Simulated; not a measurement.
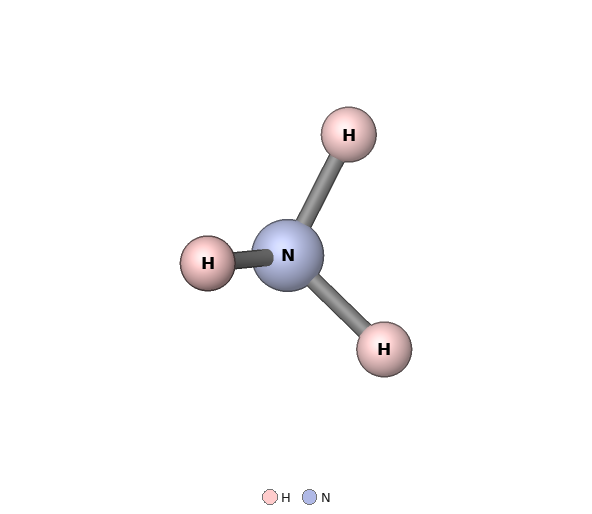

Rendered structure (ball-and-stick style).

Computed geometry: PBE0-D4/def2-TZVP optimisation.

Describe the molecule.

Formula NH₃. This geometry has C3v symmetry. Coordination: 1 N trigonal pyramidal.

A run of the PBE0-D4/def2-TZVP relaxation behind this (4 atoms in its input) needed 0.8 s of wall time on 4 threads of Arm Neoverse V1. The host was shared, so the time is rough. The program was a development build.
